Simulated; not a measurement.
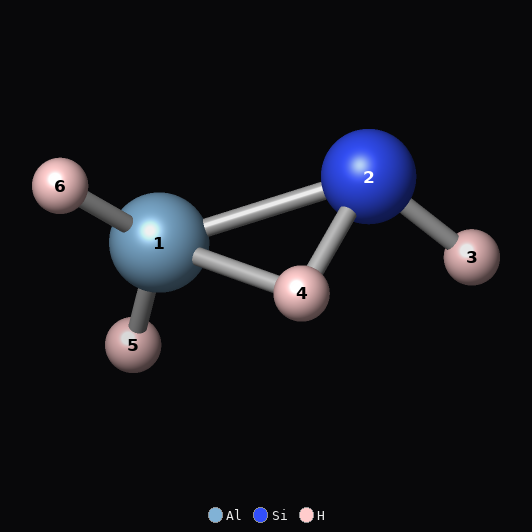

Atoms carry their numbers in the input. The species is neutral and a spin doublet. The geometry was computed by an optimisation with PBE0-D4/def2-TZVP. No frequency run is at hand to confirm it as a minimum.

Estimate the angles Si2–Al1–H4, Si2–Al1–H5, Si2–Al1–H6, H4–Al1–H5, H4–Al1–H6, H5–Al1–H6, Al1–Si2–H3, Al1–Si2–H4, H3–Si2–H4, Al1–H4–Si2.

```json
{"angle": "Si2–Al1–H4", "degrees": "43.1"}
{"angle": "Si2–Al1–H5", "degrees": "117.5"}
{"angle": "Si2–Al1–H6", "degrees": "115.9"}
{"angle": "H4–Al1–H5", "degrees": "109.3"}
{"angle": "H4–Al1–H6", "degrees": "106.5"}
{"angle": "H5–Al1–H6", "degrees": "126.5"}
{"angle": "Al1–Si2–H3", "degrees": "118.4"}
{"angle": "Al1–Si2–H4", "degrees": "54.2"}
{"angle": "H3–Si2–H4", "degrees": "93.0"}
{"angle": "Al1–H4–Si2", "degrees": "82.8"}
```

The PBE0-D4/def2-TZVP run behind this (6 atoms in its input) took 11 s of wall time on 2 threads of Arm Neoverse V2. The host was shared, and the program was a development build.
